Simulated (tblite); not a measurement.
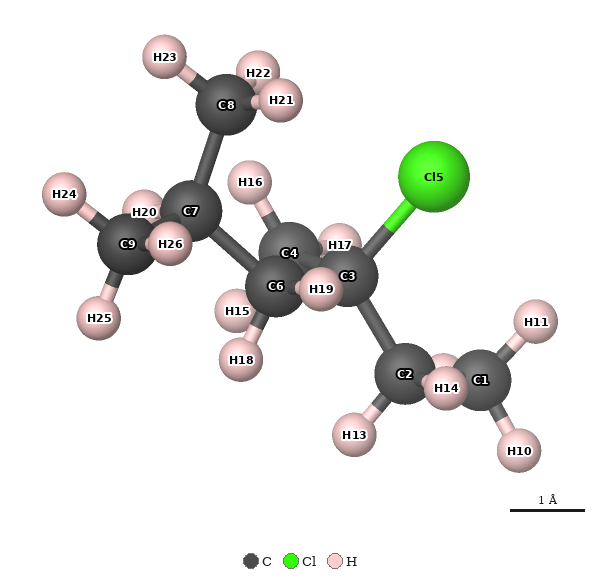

*The input geometry (ball-and-stick view, seen at a tilt; atoms are numbered from 1 in the order of the input).*

Bond lengths as drawn: C–C 1.53 to 1.57 Å, C–Cl 1.81 Å and C–H 1.08 to 1.11 Å.

# Geometry relaxation of C8H17Cl (part 1 of 2)

- system: C8H17Cl (4-chloro-2,4-dimethylhexane), SMILES CC[C@](C)(Cl)CC(C)C
- method: GFN2-xTB geometry optimisation, gas phase (tblite 0.8.0)

## Input
```
{"job": {"xc": "GFN2-xTB", "basis": "xTB", "kind": "relax"}, "charge": 0, "multiplicity": 1}
C      3.420900    -0.106200     0.550100
C      2.076700    -0.734100     0.149000
C      0.825600     0.151500     0.300700
C      0.958300     1.450400    -0.530500
Cl     0.633700     0.603400     2.042000
C     -0.415900    -0.689800    -0.160200
C     -1.760700     0.016800    -0.439400
C     -2.378700     0.695200     0.787200
C     -2.749400    -1.017400    -0.995500
H      4.211600    -0.841900     0.452500
H      3.411800     0.238700     1.587100
H      3.659200     0.737200    -0.096200
H      2.167000    -1.071100    -0.873400
H      1.953400    -1.650000     0.755600
H      1.078800     1.223600    -1.584500
H      0.082600     2.095700    -0.406600
H      1.824400     2.040000    -0.203300
H     -0.130400    -1.197000    -1.094600
H     -0.575100    -1.497000     0.572400
H     -1.611800     0.773100    -1.208600
H     -2.452300     0.009200     1.636800
H     -1.815900     1.575100     1.087200
H     -3.393400     1.045900     0.570800
H     -3.711400    -0.543500    -1.258500
H     -2.359200    -1.478200    -1.901500
H     -2.970800    -1.806700    -0.261900
```

The first line tells a small driver script what to run in tblite; the rest is the geometry in Å.

Launch command:
```bash
OMP_NUM_THREADS=1 python <driver script> task.json out
```

## Output
```
step      E/eV     max force
  0    -826.35955    0.966
  1    -826.39836    0.380
  2    -826.41081    0.271
  3    -826.42320    0.241
  4    -826.43059    0.236
  5    -826.43589    0.151
  6    -826.43936    0.173
  7    -826.44240    0.161
  8    -826.44473    0.123
  9    -826.44651    0.090
 10    -826.44801    0.084
 11    -826.44955    0.131
 12    -826.45121    0.135
 13    -826.45285    0.089
 14    -826.45415    0.063
 15    -826.45503    0.067
 16    -826.45561    0.072
 17    -826.45602    0.040
 18    -826.45602    0.040
 19    -826.45619    0.034
 20    -826.45654    0.034
 21    -826.45668    0.036
 22    -826.45708    0.036
 23    -826.45734    0.031
 24    -826.45762    0.039
 25    -826.45786    0.044
 26    -826.45813    0.032
 27    -826.45837    0.027
 28    -826.45862    0.040
 29    -826.45885    0.046
 30    -826.45910    0.033
 31    -826.45932    0.034
 32    -826.45952    0.035
 33    -826.45971    0.048
 34    -826.45992    0.044
 35    -826.46015    0.036
 36    -826.46038    0.034
 37    -826.46059    0.039
 38    -826.46072    0.033
 39    -826.46080    0.017
 40    -826.46087    0.022
 41    -826.46093    0.025
 42    -826.46099    0.024
 43    -826.46105    0.014
 44    -826.46108    0.011
 45    -826.46111    0.017
 46    -826.46114    0.017
 47    -826.46116    0.012
 48    -826.46118    0.010
 49    -826.46120    0.009
 50    -826.46122    0.011
 51    -826.46123    0.011
 52    -826.46125    0.009
 53    -826.46126    0.011
 54    -826.46127    0.009
 55    -826.46128    0.009
 56    -826.46130    0.008
 57    -826.46131    0.007
 58    -826.46132    0.008
 59    -826.46132    0.006
 60    -826.46133    0.005
 61    -826.46134    0.007
 62    -826.46135    0.009
 63    -826.46135    0.007
 64    -826.46136    0.004
 65    -826.46136    0.005
 66    -826.46137    0.006
 67    -826.46137    0.007
 68    -826.46138    0.007
 69    -826.46139    0.006
 70    -826.46139    0.006
 71    -826.46140    0.007
 72    -826.46141    0.007
 73    -826.46141    0.006
 74    -826.46141    0.005
 75    -826.46142    0.005
 76    -826.46142    0.004
 77    -826.46143    0.004
```

## Trajectory as extended XYZ (Å, eV, eV/Å), 12 frames, from step=0 to step=77
```
26
Properties=species:S:1:pos:R:3:forces:R:3 step=0 energy=-826.35955
C     3.4209   -0.1062    0.5501   -0.3290   0.2490   0.0900
C     2.0767   -0.7341    0.1490    0.2870  -0.2750   0.8090
C     0.8256    0.1515    0.3007   -0.4250   0.1160  -0.8600
C     0.9583    1.4504   -0.5305    0.0290   0.0790   0.6210
Cl    0.6337    0.6034    2.0420    0.0860  -0.1040  -0.3280
C    -0.4159   -0.6898   -0.1602    0.2880  -0.0420   0.1820
C    -1.7607    0.0168   -0.4394   -0.1130  -0.1820   0.3450
C    -2.3787    0.6952    0.7872   -0.1870   0.0290   0.1160
C    -2.7494   -1.0174   -0.9955   -0.4230  -0.0180   0.0410
H     4.2116   -0.8419    0.4525    0.0160  -0.0880  -0.0400
H     3.4118    0.2387    1.5871   -0.1080  -0.0410  -0.1870
H     3.6592    0.7372   -0.0962    0.0160  -0.0480   0.0620
H     2.1670   -1.0711   -0.8734   -0.1330   0.0660  -0.4340
H     1.9534   -1.6500    0.7556   -0.1350   0.3490  -0.0880
H     1.0788    1.2236   -1.5845   -0.0240  -0.1470  -0.0190
H     0.0826    2.0957   -0.4066    0.1430  -0.2620   0.0000
H     1.8244    2.0400   -0.2033   -0.2090  -0.2780  -0.0350
H    -0.1304   -1.1970   -1.0946    0.0380   0.2100   0.1510
H    -0.5751   -1.4970    0.5724   -0.0070   0.3190  -0.0530
H    -1.6118    0.7731   -1.2086    0.0640   0.0930  -0.1170
H    -2.4523    0.0092    1.6368    0.1480   0.1080  -0.2100
H    -1.8159    1.5751    1.0872    0.1440  -0.1190   0.0720
H    -3.3934    1.0459    0.5708    0.1550  -0.1480  -0.1160
H    -3.7114   -0.5435   -1.2585    0.4600  -0.1100   0.1490
H    -2.3592   -1.4782   -1.9015    0.0210  -0.0440   0.0700
H    -2.9708   -1.8067   -0.2619    0.1980   0.2880  -0.2230
26
Properties=species:S:1:pos:R:3:forces:R:3 step=7 energy=-826.44240
C     3.3984   -0.0977    0.5512   -0.0290   0.0200   0.0040
C     2.0694   -0.7362    0.1478    0.0280   0.0050   0.0360
C     0.8153    0.1479    0.2655   -0.0570   0.0320  -0.1100
C     0.9554    1.4402   -0.5242   -0.0070   0.0130   0.0130
Cl    0.6417    0.5885    1.9979   -0.0110   0.0370   0.1560
C    -0.4121   -0.6823   -0.1613    0.0630  -0.0280   0.0120
C    -1.7550    0.0183   -0.4325    0.0040  -0.0200  -0.0080
C    -2.3725    0.6948    0.7891    0.0310  -0.0150   0.0240
C    -2.7405   -1.0134   -0.9916   -0.0280  -0.0240  -0.0020
H     4.1903   -0.8386    0.4531   -0.0360   0.0030   0.0290
H     3.3825    0.2457    1.5836   -0.0840  -0.0070  -0.0450
H     3.6539    0.7407   -0.0921   -0.0400   0.0030   0.0020
H     2.1488   -1.0566   -0.8934   -0.0170  -0.0460  -0.0090
H     1.9170   -1.6228    0.7686   -0.0230  -0.0130  -0.0620
H     1.0746    1.2072   -1.5807   -0.0010   0.0280  -0.0020
H     0.0768    2.0672   -0.3941    0.0310  -0.0090  -0.0230
H     1.8216    2.0021   -0.1826   -0.0300  -0.0130  -0.0290
H    -0.1265   -1.1795   -1.0933   -0.0210  -0.0530   0.0210
H    -0.5703   -1.4582    0.5921   -0.0120  -0.0040  -0.0160
H    -1.6046    0.7735   -1.2079    0.0270   0.0630  -0.0450
H    -2.4319    0.0053    1.6287    0.0030  -0.0240  -0.0390
H    -1.7902    1.5569    1.1025   -0.0050  -0.0070   0.0080
H    -3.3821    1.0306    0.5490    0.0890   0.0070   0.0370
H    -3.6842   -0.5315   -1.2456    0.0620  -0.0250   0.0180
H    -2.3500   -1.4846   -1.8922    0.0180   0.0220   0.0280
H    -2.9466   -1.7948   -0.2611    0.0440   0.0540   0.0020
26
Properties=species:S:1:pos:R:3:forces:R:3 step=14 energy=-826.45415
C     3.3741   -0.0934    0.5493   -0.0150  -0.0050   0.0230
C     2.0554   -0.7383    0.1385    0.0160  -0.0330   0.0070
C     0.8083    0.1485    0.2592    0.0000   0.0250  -0.0120
C     0.9500    1.4404   -0.5264    0.0080   0.0390  -0.0220
Cl    0.6415    0.5901    2.0041   -0.0030  -0.0110  -0.0170
C    -0.4099   -0.6848   -0.1634    0.0320  -0.0340   0.0210
C    -1.7402    0.0256   -0.4397   -0.0080  -0.0070  -0.0050
C    -2.3483    0.6897    0.7906   -0.0220   0.0140   0.0190
C    -2.7232   -1.0071   -0.9894   -0.0510  -0.0280  -0.0090
H     4.1684   -0.8325    0.4718    0.0140   0.0190   0.0280
H     3.3257    0.2548    1.5773    0.0000   0.0180   0.0080
H     3.6308    0.7449   -0.0937   -0.0150  -0.0310   0.0010
H     2.1337   -1.0669   -0.8996    0.0000   0.0150  -0.0610
H     1.8941   -1.6277    0.7513    0.0150  -0.0220   0.0190
H     1.0715    1.2158   -1.5830   -0.0030  -0.0320  -0.0520
H     0.0753    2.0708   -0.4017   -0.0130   0.0190   0.0220
H     1.8180    1.9968   -0.1867    0.0050   0.0350   0.0180
H    -0.1281   -1.2059   -1.0828    0.0130   0.0120  -0.0250
H    -0.5746   -1.4511    0.5964   -0.0310  -0.0150   0.0470
H    -1.5889    0.7840   -1.2122    0.0260   0.0360  -0.0340
H    -2.4156   -0.0188    1.6126    0.0190   0.0010   0.0100
H    -1.7672    1.5459    1.1186    0.0440  -0.0220   0.0220
H    -3.3528    1.0362    0.5574   -0.0220   0.0270   0.0120
H    -3.6682   -0.5324   -1.2396   -0.0260   0.0060  -0.0200
H    -2.3336   -1.4845   -1.8856    0.0140   0.0010  -0.0120
H    -2.9172   -1.7773   -0.2468    0.0010  -0.0260   0.0120
26
Properties=species:S:1:pos:R:3:forces:R:3 step=21 energy=-826.45668
C     3.3695   -0.0944    0.5523   -0.0030   0.0040   0.0060
C     2.0544   -0.7417    0.1356    0.0020  -0.0060   0.0020
C     0.8081    0.1484    0.2554    0.0010   0.0100   0.0350
C     0.9499    1.4423   -0.5298   -0.0020   0.0040   0.0000
Cl    0.6417    0.5892    2.0017    0.0060  -0.0070  -0.0270
C    -0.4108   -0.6868   -0.1627    0.0170  -0.0030   0.0070
C    -1.7403    0.0261   -0.4417    0.0020   0.0010   0.0050
C    -2.3449    0.6897    0.7914   -0.0040   0.0060   0.0160
C    -2.7242   -1.0074   -0.9904   -0.0140  -0.0080  -0.0070
H     4.1688   -0.8286    0.4833    0.0040   0.0020   0.0230
H     3.3150    0.2602    1.5780   -0.0060   0.0130   0.0050
H     3.6241    0.7405   -0.0949    0.0080  -0.0030  -0.0040
H     2.1325   -1.0648   -0.9053    0.0140   0.0070  -0.0180
H     1.8935   -1.6321    0.7476   -0.0010  -0.0100  -0.0060
H     1.0698    1.2156   -1.5870   -0.0010  -0.0040  -0.0200
H     0.0759    2.0736   -0.4012   -0.0170  -0.0010   0.0020
H     1.8158    2.0020   -0.1883    0.0100   0.0000  -0.0010
H    -0.1270   -1.2087   -1.0812   -0.0070  -0.0050  -0.0090
H    -0.5791   -1.4493    0.6017   -0.0050   0.0050   0.0090
H    -1.5830    0.7853   -1.2139   -0.0050   0.0050  -0.0110
H    -2.4110   -0.0218    1.6109   -0.0020  -0.0110   0.0090
H    -1.7558    1.5384    1.1246    0.0300  -0.0040   0.0030
H    -3.3485    1.0434    0.5641   -0.0030   0.0190   0.0060
H    -3.6700   -0.5348   -1.2423   -0.0170   0.0030  -0.0080
H    -2.3313   -1.4842   -1.8853    0.0020  -0.0050  -0.0170
H    -2.9142   -1.7775   -0.2462   -0.0110  -0.0130  -0.0010
26
Properties=species:S:1:pos:R:3:forces:R:3 step=28 energy=-826.45862
C     3.3699   -0.0919    0.5599   -0.0060   0.0010   0.0000
C     2.0587   -0.7424    0.1323   -0.0120   0.0170  -0.0100
C     0.8104    0.1470    0.2516   -0.0210   0.0010   0.0340
C     0.9485    1.4420   -0.5334   -0.0040  -0.0230  -0.0040
Cl    0.6481    0.5883    1.9965    0.0020   0.0010   0.0120
C    -0.4129   -0.6871   -0.1617    0.0050  -0.0070  -0.0050
C    -1.7459    0.0235   -0.4406    0.0120  -0.0040  -0.0030
C    -2.3407    0.6902    0.7969    0.0090  -0.0110  -0.0100
C    -2.7306   -1.0098   -0.9943    0.0020   0.0060   0.0090
H     4.1716   -0.8251    0.5104   -0.0080  -0.0100   0.0120
H     3.3053    0.2758    1.5805   -0.0190   0.0080  -0.0030
H     3.6321    0.7341   -0.0959    0.0060   0.0030   0.0070
H     2.1449   -1.0536   -0.9117    0.0040  -0.0110  -0.0070
H     1.8949   -1.6392    0.7356    0.0080   0.0210  -0.0180
H     1.0650    1.2144   -1.5909   -0.0020   0.0030  -0.0210
H     0.0706    2.0683   -0.4016    0.0220   0.0060  -0.0020
H     1.8163    2.0020   -0.1954   -0.0210   0.0000  -0.0040
H    -0.1318   -1.2110   -1.0798   -0.0010  -0.0220  -0.0020
H    -0.5816   -1.4449    0.6077    0.0060  -0.0030  -0.0130
H    -1.5911    0.7823   -1.2143    0.0020   0.0060   0.0040
H    -2.4143   -0.0244    1.6139   -0.0060   0.0040  -0.0080
H    -1.7315    1.5258    1.1296   -0.0120  -0.0150   0.0070
H    -3.3394    1.0633    0.5764    0.0200   0.0040   0.0000
H    -3.6766   -0.5372   -1.2481    0.0070   0.0120   0.0070
H    -2.3359   -1.4832   -1.8913    0.0020   0.0120   0.0100
H    -2.9251   -1.7847   -0.2559    0.0070   0.0030   0.0070
```

Timing: the GFN2-xTB geometry optimisation behind this (26 atoms in its input) needed 0.58 s on one thread of Arm Neoverse V2. The host was shared with other jobs.
